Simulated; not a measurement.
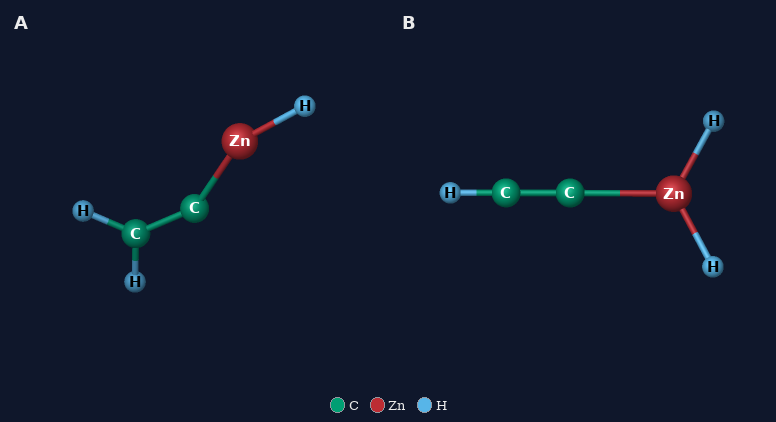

2 stationary structures of one formula. Charge −1, singlet. Geometries: PBE-D4/def2-SVPD. Electronic energies: PBE-D4/def2-SVPD, without zero-point energy. No frequency run is at hand to confirm each as a minimum.

> Which is lowest in energy, and by how much?

B is lowest; A lies 64.1 kJ/mol above it.

Of two timed runs behind this (inputs of 6 atoms), the shorter took 17 s of wall time and the longer 20 s, on 2 threads of Arm Neoverse N1. The hosts were shared with other jobs. The program was a development build.
